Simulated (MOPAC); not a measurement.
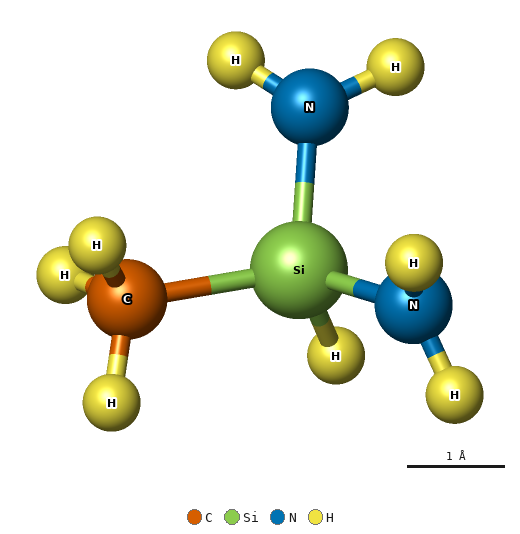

*The structure as given in the input (ball-and-stick view, seen at a tilt).*

Bond lengths as drawn: C–H 1.08 to 1.11 Å, C–Si 1.85 Å, H–N 0.99 to 1.02 Å, H–Si 1.49 Å and N–Si 1.70 to 1.72 Å.

## Run report: CH₈N₂Si, geometry relaxation (part 1 of 2)

System: CH₈N₂Si, SMILES C[SiH](N)N.
Method: PM7-, closed shell (MOPAC 23.2.5).

The atoms were displaced at random from an optimised geometry.

**Log**
```
MOPAC v23.2.5
PM7- CALCULATION RESULTS

 *  PM7        - The PM7 Hamiltonian to be used
 *  SINGLET    - SPIN STATE DEFINED AS A SINGLET
 *  EF         - USE EF ROUTINE FOR MINIMUM SEARCH
 *  THREADS=1  - MULTI-THREADING NOT USED
 *  CYCLES=    - DO A MAXIMUM OF 300 STEPS
 *  GNORM      - EXIT WHEN GRADIENT NORM DROPS BELOW 0.010
 *  AUX        - OUTPUT AUXILIARY INFORMATION
 *  DISP       - PRINT DISPERSION AND HYDROGEN BOND ENERGIES
 *  BONDS      - FINAL BOND-ORDER MATRIX TO BE PRINTED
 *  MULLIK     - THE MULLIKEN ANALYSIS TO BE PERFORMED
pm7- singlet bonds mullik gnorm=0.01 cycles=300 disp ef aux(precision=6) threads=1
 CH8N2Si

   ATOM   CHEMICAL          X               Y               Z
  NUMBER   SYMBOL      (ANGSTROMS)     (ANGSTROMS)     (ANGSTROMS)

     1       C         -0.81822700  *   1.24754000  *  -0.47564900  *
     2      Si         -0.13584900  *  -0.27386700  *   0.33480700  *
     3       N          1.33598800  *  -0.17129000  *   1.17919200  *
     4       N          0.10842200  *  -1.39688500  *  -0.94238300  *
     5       H         -0.11655800  *   1.66363200  *  -1.20464800  *
     6       H         -0.99398200  *   2.03529100  *   0.28176400  *
     7       H         -1.75980100  *   1.04531600  *  -0.95398300  *
     8       H         -1.08392100  *  -0.71447700  *   1.40230400  *
     9       H          2.18708500  *   0.12077100  *   0.72350800  *
    10       H          1.34988100  *   0.06318400  *   2.17512200  *
    11       H         -0.49118300  *  -1.39448500  *  -1.73295600  *
    12       H          0.48040400  *  -2.32163000  *  -0.75111000  *

          CARTESIAN COORDINATES

    NO.       ATOM           X           Y           Z

     1         C         -0.8182      1.2475     -0.4756
     2        Si         -0.1358     -0.2739      0.3348
     3         N          1.3360     -0.1713      1.1792
     4         N          0.1084     -1.3969     -0.9424
     5         H         -0.1166      1.6636     -1.2046
     6         H         -0.9940      2.0353      0.2818
     7         H         -1.7598      1.0453     -0.9540
     8         H         -1.0839     -0.7145      1.4023
     9         H          2.1871      0.1208      0.7235
    10         H          1.3499      0.0632      2.1751
    11         H         -0.4912     -1.3945     -1.7330
    12         H          0.4804     -2.3216     -0.7511

           Empirical Formula: C H8 N2 Si  =    12 atoms

      MOLECULAR POINT GROUP   :   C1

 SINGLET STATE CALCULATION

      RHF CALCULATION, NO. OF DOUBLY OCCUPIED LEVELS = 13

          Geometry optimization using EF

          DIAGONAL MATRIX USED AS START HESSIAN
```

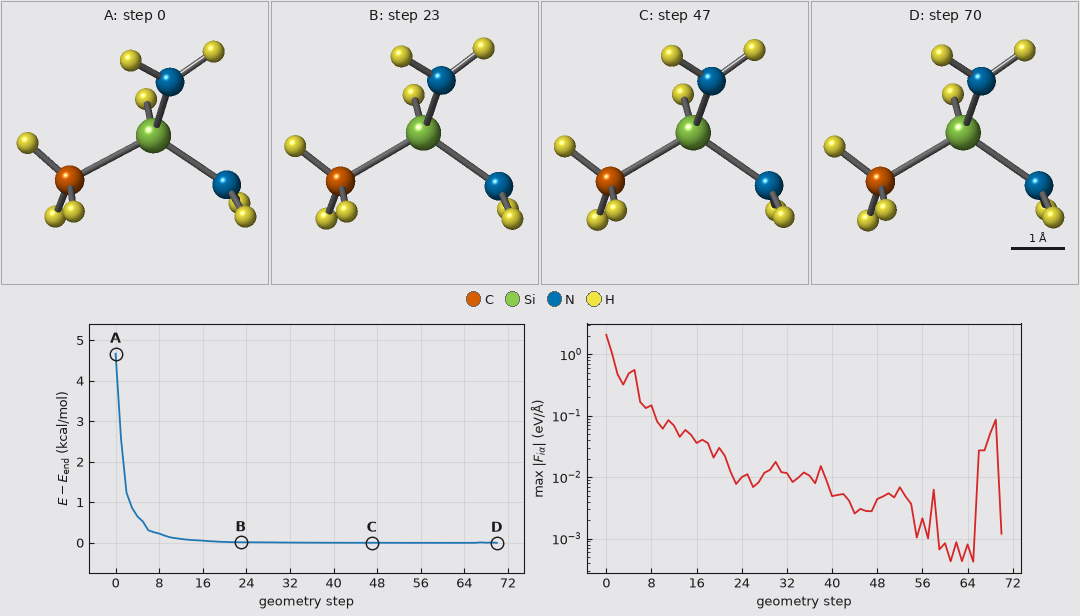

*Frames of the relaxation (ball-and-stick view, seen at a tilt) above the curves, on which the letters mark them (steps are counted from 0).*

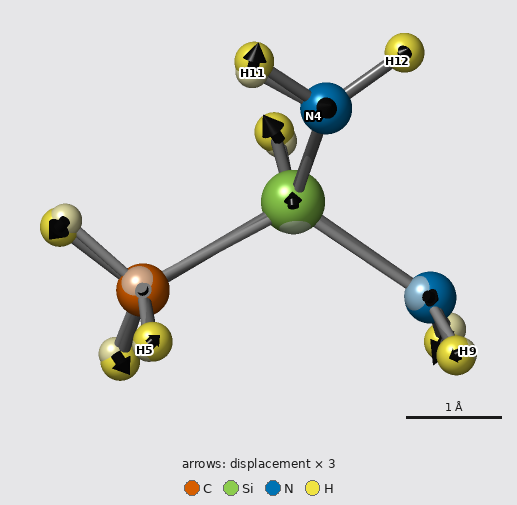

*Start (faint) and end (solid) with the displacements as black arrows, magnified 3 times (ball-and-stick view, seen at a tilt). The two geometries are laid on each other by the best rigid fit.*

After 70 geometry steps the energy has fallen by 4.67 kcal/mol. The largest force component goes from 2.1 to 0.0012 eV/Å. H10 moves most after the best rigid fit: 0.14 Å. By element the largest moves are H 0.14 Å, N 0.09 Å, Si 0.06 Å, C 0.06 Å. Among the contacts that change: Si2–N3 1.700 → 1.780 Å, Si2–N4 1.718 → 1.786 Å, Si2–H8 1.494 → 1.461 Å, C1–H7 1.075 → 1.104 Å. Among the angles that change: Si2–N3–H9 121.6° → 116.9°, N3–Si2–H8 102.3° → 105.8°, C1–Si2–N3 119.1° → 115.7°. (Atoms are counted from 1 in the order of the input.)

```
 CYCLE:     1 TIME:   0.004 TIME LEFT:  2.00D  GRAD.:    90.300 HEAT: -32.64170
 CYCLE:     2 TIME:   0.008 TIME LEFT:  2.00D  GRAD.:    61.516 HEAT: -34.75057
 CYCLE:     3 TIME:   0.004 TIME LEFT:  2.00D  GRAD.:    28.371 HEAT: -36.07086
 CYCLE:     4 TIME:   0.004 TIME LEFT:  2.00D  GRAD.:    18.803 HEAT: -36.43990
 CYCLE:     5 TIME:   0.000 TIME LEFT:  2.00D  GRAD.:    22.386 HEAT: -36.65709
 CYCLE:     6 TIME:   0.004 TIME LEFT:  2.00D  GRAD.:    25.457 HEAT: -36.78236
 CYCLE:     7 TIME:   0.004 TIME LEFT:  2.00D  GRAD.:     9.878 HEAT: -36.99824
 CYCLE:     8 TIME:   0.004 TIME LEFT:  2.00D  GRAD.:     6.857 HEAT: -37.04621
 CYCLE:     9 TIME:   0.004 TIME LEFT:  2.00D  GRAD.:     6.446 HEAT: -37.08004
 CYCLE:    10 TIME:   0.000 TIME LEFT:  2.00D  GRAD.:     4.525 HEAT: -37.13113
 CYCLE:    11 TIME:   0.004 TIME LEFT:  2.00D  GRAD.:     4.038 HEAT: -37.17321
 CYCLE:    12 TIME:   0.000 TIME LEFT:  2.00D  GRAD.:     4.973 HEAT: -37.19397
 CYCLE:    13 TIME:   0.004 TIME LEFT:  2.00D  GRAD.:     3.338 HEAT: -37.21278
 CYCLE:    14 TIME:   0.000 TIME LEFT:  2.00D  GRAD.:     2.866 HEAT: -37.22876
 CYCLE:    15 TIME:   0.004 TIME LEFT:  2.00D  GRAD.:     2.805 HEAT: -37.23956
 CYCLE:    16 TIME:   0.000 TIME LEFT:  2.00D  GRAD.:     2.110 HEAT: -37.24740
 CYCLE:    17 TIME:   0.004 TIME LEFT:  2.00D  GRAD.:     1.879 HEAT: -37.25436
 CYCLE:    18 TIME:   0.004 TIME LEFT:  2.00D  GRAD.:     2.138 HEAT: -37.26727
 CYCLE:    19 TIME:   0.000 TIME LEFT:  2.00D  GRAD.:     1.729 HEAT: -37.27261
 CYCLE:    20 TIME:   0.004 TIME LEFT:  2.00D  GRAD.:     1.386 HEAT: -37.28235
 CYCLE:    21 TIME:   0.000 TIME LEFT:  2.00D  GRAD.:     1.535 HEAT: -37.28637
 CYCLE:    22 TIME:   0.004 TIME LEFT:  2.00D  GRAD.:     1.089 HEAT: -37.29190
 CYCLE:    23 TIME:   0.004 TIME LEFT:  2.00D  GRAD.:     0.684 HEAT: -37.29402
 CYCLE:    24 TIME:   0.000 TIME LEFT:  2.00D  GRAD.:     0.560 HEAT: -37.29502
 CYCLE:    25 TIME:   0.004 TIME LEFT:  2.00D  GRAD.:     0.516 HEAT: -37.29576
 CYCLE:    26 TIME:   0.004 TIME LEFT:  2.00D  GRAD.:     0.515 HEAT: -37.29639
 CYCLE:    27 TIME:   0.000 TIME LEFT:  2.00D  GRAD.:     0.463 HEAT: -37.29687
 CYCLE:    28 TIME:   0.004 TIME LEFT:  2.00D  GRAD.:     0.515 HEAT: -37.29735
 CYCLE:    29 TIME:   0.000 TIME LEFT:  2.00D  GRAD.:     0.623 HEAT: -37.29807
 CYCLE:    30 TIME:   0.004 TIME LEFT:  2.00D  GRAD.:     0.691 HEAT: -37.29917
 CYCLE:    31 TIME:   0.004 TIME LEFT:  2.00D  GRAD.:     0.848 HEAT: -37.30078
 CYCLE:    32 TIME:   0.000 TIME LEFT:  2.00D  GRAD.:     0.621 HEAT: -37.30172
 CYCLE:    33 TIME:   0.004 TIME LEFT:  2.00D  GRAD.:     0.636 HEAT: -37.30286
 CYCLE:    34 TIME:   0.000 TIME LEFT:  2.00D  GRAD.:     0.451 HEAT: -37.30333
 CYCLE:    35 TIME:   0.004 TIME LEFT:  2.00D  GRAD.:     0.408 HEAT: -37.30394
 CYCLE:    36 TIME:   0.000 TIME LEFT:  2.00D  GRAD.:     0.456 HEAT: -37.30427
 CYCLE:    37 TIME:   0.004 TIME LEFT:  2.00D  GRAD.:     0.527 HEAT: -37.30507
 CYCLE:    38 TIME:   0.004 TIME LEFT:  2.00D  GRAD.:     0.413 HEAT: -37.30545
 CYCLE:    39 TIME:   0.000 TIME LEFT:  2.00D  GRAD.:     0.567 HEAT: -37.30617
 CYCLE:    40 TIME:   0.004 TIME LEFT:  2.00D  GRAD.:     0.382 HEAT: -37.30640
 CYCLE:    41 TIME:   0.000 TIME LEFT:  2.00D  GRAD.:     0.258 HEAT: -37.30667
 CYCLE:    42 TIME:   0.004 TIME LEFT:  2.00D  GRAD.:     0.290 HEAT: -37.30699
 CYCLE:    43 TIME:   0.004 TIME LEFT:  2.00D  GRAD.:     0.253 HEAT: -37.30731
 CYCLE:    44 TIME:   0.000 TIME LEFT:  2.00D  GRAD.:     0.179 HEAT: -37.30740
 CYCLE:    45 TIME:   0.004 TIME LEFT:  2.00D  GRAD.:     0.153 HEAT: -37.30749
 CYCLE:    46 TIME:   0.000 TIME LEFT:  2.00D  GRAD.:     0.164 HEAT: -37.30755
 CYCLE:    47 TIME:   0.004 TIME LEFT:  2.00D  GRAD.:     0.179 HEAT: -37.30764
 CYCLE:    48 TIME:   0.004 TIME LEFT:  2.00D  GRAD.:     0.173 HEAT: -37.30770
 CYCLE:    49 TIME:   0.000 TIME LEFT:  2.00D  GRAD.:     0.203 HEAT: -37.30778
 CYCLE:    50 TIME:   0.004 TIME LEFT:  2.00D  GRAD.:     0.208 HEAT: -37.30785
 CYCLE:    51 TIME:   0.000 TIME LEFT:  2.00D  GRAD.:     0.302 HEAT: -37.30811
 CYCLE:    52 TIME:   0.004 TIME LEFT:  2.00D  GRAD.:     0.269 HEAT: -37.30824
 CYCLE:    53 TIME:   0.004 TIME LEFT:  2.00D  GRAD.:     0.351 HEAT: -37.30878
 CYCLE:    54 TIME:   0.000 TIME LEFT:  2.00D  GRAD.:     0.211 HEAT: -37.30897
 CYCLE:    55 TIME:   0.004 TIME LEFT:  2.00D  GRAD.:     0.199 HEAT: -37.30882
 CYCLE:    56 TIME:   0.000 TIME LEFT:  2.00D  GRAD.:     0.057 HEAT: -37.30905
 CYCLE:    57 TIME:   0.004 TIME LEFT:  2.00D  GRAD.:     0.123 HEAT: -37.30879
 CYCLE:    58 TIME:   0.004 TIME LEFT:  2.00D  GRAD.:     0.051 HEAT: -37.30903
 CYCLE:    59 TIME:   0.000 TIME LEFT:  2.00D  GRAD.:     0.220 HEAT: -37.30847
 CYCLE:    60 TIME:   0.004 TIME LEFT:  2.00D  GRAD.:     0.043 HEAT: -37.30906
 CYCLE:    61 TIME:   0.004 TIME LEFT:  2.00D  GRAD.:     0.039 HEAT: -37.30902
 CYCLE:    62 TIME:   0.000 TIME LEFT:  2.00D  GRAD.:     0.026 HEAT: -37.30904
 CYCLE:    63 TIME:   0.004 TIME LEFT:  2.00D  GRAD.:     0.040 HEAT: -37.30906
 CYCLE:    64 TIME:   0.000 TIME LEFT:  2.00D  GRAD.:     0.028 HEAT: -37.30906
 CYCLE:    65 TIME:   0.004 TIME LEFT:  2.00D  GRAD.:     0.042 HEAT: -37.30905
 CYCLE:    66 TIME:   0.004 TIME LEFT:  2.00D  GRAD.:     0.020 HEAT: -37.30906
 CYCLE:    67 TIME:   0.000 TIME LEFT:  2.00D  GRAD.:     1.279 HEAT: -37.30826
 CYCLE:    68 TIME:   0.004 TIME LEFT:  2.00D  GRAD.:     1.874 HEAT: -37.29860
 CYCLE:    69 TIME:   0.000 TIME LEFT:  2.00D  GRAD.:     2.234 HEAT: -37.30652
 CYCLE:    70 TIME:   0.004 TIME LEFT:  2.00D  GRAD.:     4.196 HEAT: -37.30067
 CYCLE:    71 TIME:   0.000 TIME LEFT:  2.00D  GRAD.:     0.071 HEAT: -37.30905

 HEAT OF FORMATION IS ESSENTIALLY STATIONARY

 -------------------------------------------------------------------------------
 pm7- singlet bonds mullik gnorm=0.01 cycles=300 disp ef aux(precision=6) threads=1
 CH8N2Si

     GEOMETRY OPTIMISED USING EIGENVECTOR FOLLOWING (EF).
     SCF FIELD WAS ACHIEVED

                              PM7- CALCULATION

          FINAL HEAT OF FORMATION =        -37.30906 KCAL/MOL =    -156.10109 KJ/MOL

          TOTAL ENERGY            =     -16285.43390 KCAL/MOL = ELECTRONIC ENERGY + CORE-CORE REPULSION
          ENERGY OF ATOMS         =      16248.12485 KCAL/MOL
                              SUM =        -37.30906 KCAL/MOL
          DISPERSION ENERGY       =          0.00000 KCAL/MOL
                              SUM =        -37.30906 KCAL/MOL = FINAL HEAT OF FORMATION

          TOTAL ENERGY            =       -706.20325 EV
          ELECTRONIC ENERGY       =      -2346.25082 EV
          CORE-CORE REPULSION     =       1640.04756 EV
          COSMO AREA              =        119.28 SQUARE ANGSTROMS
          COSMO VOLUME            =        107.78 CUBIC ANGSTROMS

          GRADIENT NORM           =          0.07133          =       0.02059 PER ATOM
          IONIZATION POTENTIAL    =          9.343920 EV
          HOMO LUMO ENERGIES (EV) =         -9.344  1.262
          NO. OF FILLED LEVELS    =         13
          MOLECULAR WEIGHT        =         76.1731         POINT GROUP:  C1

          MOLECULAR DIMENSIONS (Angstroms)

            Atom       Atom       Distance
            H    12    H     6     4.77760
            H    10    H     7     4.37640
            H     5    H     8     3.16624

          SCF CALCULATIONS        =         77

          WALL-CLOCK TIME         =      0.188 SECONDS
          COMPUTATION TIME        =      0.182 SECONDS

   ATOM   CHEMICAL          X               Y               Z
  NUMBER   SYMBOL      (ANGSTROMS)     (ANGSTROMS)     (ANGSTROMS)

     1       C         -0.81059249  *   1.27393197  *  -0.43669467  *
     2      Si         -0.17635908  *  -0.30276344  *   0.34414583  *
     3       N          1.36575845  *  -0.16215372  *   1.22255346  *
     4       N          0.14087262  *  -1.43046972  *  -1.00356531  *
     5       H         -0.10405919  *   1.61461257  *  -1.21832182  *
     6       H         -0.91407699  *   2.09053237  *   0.29845053  *
     7       H         -1.79424496  *   1.14451129  *  -0.91989557  *
     8       H         -1.15918380  *  -0.73884277  *   1.33343414  *
     9       H          2.16588196  *   0.16361917  *   0.69433506  *
    10       H          1.38033738  *   0.22624302  *   2.15251654  *
    11       H         -0.53107317  *  -1.49798182  *  -1.75306823  *
    12       H          0.48388080  *  -2.35252119  *  -0.76478702  *

                             CARTESIAN COORDINATES

   1    C       -0.810592494     1.273931967    -0.436694674
   2   Si       -0.176359078    -0.302763441     0.344145826
   3    N        1.365758454    -0.162153724     1.222553462
   4    N        0.140872625    -1.430469720    -1.003565307
   5    H       -0.104059188     1.614612566    -1.218321819
   6    H       -0.914076993     2.090532371     0.298450527
   7    H       -1.794244961     1.144511291    -0.919895567
   8    H       -1.159183800    -0.738842772     1.333434142
   9    H        2.165881956     0.163619174     0.694335056
  10    H        1.380337383     0.226243017     2.152516545
  11    H       -0.531073175    -1.497981823    -1.753068234
  12    H        0.483880796    -2.352521186    -0.764787023

           Empirical Formula: C H8 N2 Si  =    12 atoms

      MOLECULAR POINT GROUP   :   C1

                  EIGENVALUES
 -35.49795 -34.51244 -24.97045 -16.55881 -16.24426 -15.62960 -14.22727 -14.12412
 -13.38036 -12.97005 -11.96742  -9.58680  -9.34392   1.26168   1.56122   2.41828
   5.24730   5.76977   5.81912   6.02757   6.94925   7.28580   7.39518   8.38088
  23.34422  23.89985  23.96480  24.50115  24.97404

              NET ATOMIC CHARGES AND DIPOLE CONTRIBUTIONS

  ATOM NO.   TYPE          CHARGE      No. of ELECS.   s-Pop       p-Pop       d-Pop
    1          C          -0.563193        4.5632     1.04552     3.51768
    2         Si           0.361553        3.6384     0.80369     2.56340     0.27136
    3          N          -0.730180        5.7302     1.57717     4.15301
    4          N          -0.730084        5.7301     1.58132     4.14876
    5          H           0.169220        0.8308     0.83078
    6          H           0.161708        0.8383     0.83829
    7          H           0.162797        0.8372     0.83720
    8          H           0.081578        0.9184     0.91842
    9          H           0.272518        0.7275     0.72748
   10          H           0.272553        0.7274     0.72745
   11          H           0.269383        0.7306     0.73062
   12          H           0.272148        0.7279     0.72785
 DIPOLE           X         Y         Z       TOTAL
 POINT-CHG.    -1.462     0.652     0.514     1.681
 HYBRID         0.553     0.253    -0.581     0.841
 SUM           -0.909     0.905    -0.067     1.284

          ATOMIC ORBITAL ELECTRON POPULATIONS

     Atom    s        px        py        pz      x^2-y^2     xz        z^2       yz        xy
    1  C   1.04552   1.17232   1.17181   1.17355
    2 Si   0.80369   0.82301   0.88999   0.85040   0.04898   0.07370   0.04041   0.05807   0.05019
    3  N   1.57717   1.23818   1.71160   1.20323
    4  N   1.58132   1.53257   1.31120   1.30499
    5  H   0.83078
    6  H   0.83829
    7  H   0.83720
    8  H   0.91842
    9  H   0.72748
   10  H   0.72745
   11  H   0.73062
   12  H   0.72785

          BONDING CONTRIBUTION OF EACH M.O.

  1.3808  1.3392  2.1028  2.0312  1.9815  1.9776  1.9375  1.9546  1.8821  1.8908
  1.7575  0.7819  0.5659 -1.8901 -1.8040 -1.9244 -1.8856 -1.9444 -1.9427 -1.8430
 -1.8744 -1.8050 -1.8297 -1.7933 -0.1589 -0.1297 -0.2220 -0.2342 -0.3020

            (VALENCIES)   BOND ORDERS

     1  C     (3.908)     2 Si 1.015     6  H 0.949     7  H 0.949     5  H 0.944     3  N 0.030     4  N 0.012

     2 Si     (4.227)     3  N 1.054     4  N 1.049     1  C 1.015     8  H 0.958     9  H 0.025    10  H 0.024
                         11  H 0.024    12  H 0.022     5  H 0.021     6  H 0.018     7  H 0.017

     3  N     (2.919)     2 Si 1.054    10  H 0.891     9  H 0.891     4  N 0.038     1  C 0.030

     4  N     (2.912)     2 Si 1.049    11  H 0.893    12  H 0.893     3  N 0.038     8  H 0.019     1  C 0.012

     5  H     (0.971)     1  C 0.944     2 Si 0.021

     6  H     (0.974)     1  C 0.949     2 Si 0.018

     7  H     (0.973)     1  C 0.949     2 Si 0.017

     8  H     (0.993)     2 Si 0.958     4  N 0.019

     9  H     (0.926)     3  N 0.891     2 Si 0.025

    10  H     (0.926)     3  N 0.891     2 Si 0.024

    11  H     (0.927)     4  N 0.893     2 Si 0.024

    12  H     (0.926)     4  N 0.893     2 Si 0.022

           MULLIKEN POPULATION ANALYSIS

        MULLIKEN POPULATIONS AND CHARGES

      NO.  ATOM   POPULATION      CHARGE
        1    C     4.887150     -0.887150
        2   Si     2.788527      1.211473
        3    N     6.091908     -1.091908
        4    N     6.087035     -1.087035
        5    H     0.809561      0.190439
        6    H     0.817111      0.182889
        7    H     0.815769      0.184231
        8    H     0.951459      0.048541
        9    H     0.688139      0.311861
       10    H     0.685661      0.314339
       11    H     0.689433      0.310567
       12    H     0.688247      0.311753

          Chemical-Potential Equalization

          Energy                    =                  NaN   kcal/mol
          Pot(1)                    =                  NaN   eV
          Dipole correction(1)      =                  NaN   au

 *                    *
 * JOB ENDED NORMALLY *
 *                    *

 TOTAL JOB TIME:             0.19 SECONDS

 == MOPAC DONE ==
```

**Trajectory as extended XYZ (Å, eV, eV/Å), 18 of the 71 frames kept, from step=0 to step=70**
```
12
Properties=species:S:1:pos:R:3:forces:R:3 step=0 energy=-1.41548
C    -0.8182    1.2475   -0.4756    0.2318   0.4228   0.6547
Si   -0.1358   -0.2739    0.3348   -2.0808   0.0764   0.8739
N     1.3360   -0.1713    1.1792    1.7764   0.4122   1.5060
N     0.1084   -1.3969   -0.9424    0.4315  -1.1540  -1.0452
H    -0.1166    1.6636   -1.2046    0.1556   0.0416  -0.2758
H    -0.9940    2.0353    0.2818   -0.0487   0.1075  -0.0293
H    -1.7598    1.0453   -0.9540   -0.6162  -0.0291  -0.4469
H    -1.0839   -0.7145    1.4023    0.1532   0.2572  -0.4021
H     2.1871    0.1208    0.7235    0.0776   0.0404  -0.0055
H     1.3499    0.0632    2.1751    0.1769  -0.0833  -0.3134
H    -0.4912   -1.3945   -1.7330   -0.1732  -0.1569  -0.4548
H     0.4804   -2.3216   -0.7511   -0.0839   0.0650  -0.0617
```

Hardware used: one thread of Arm Neoverse V1. The host was shared with other jobs.
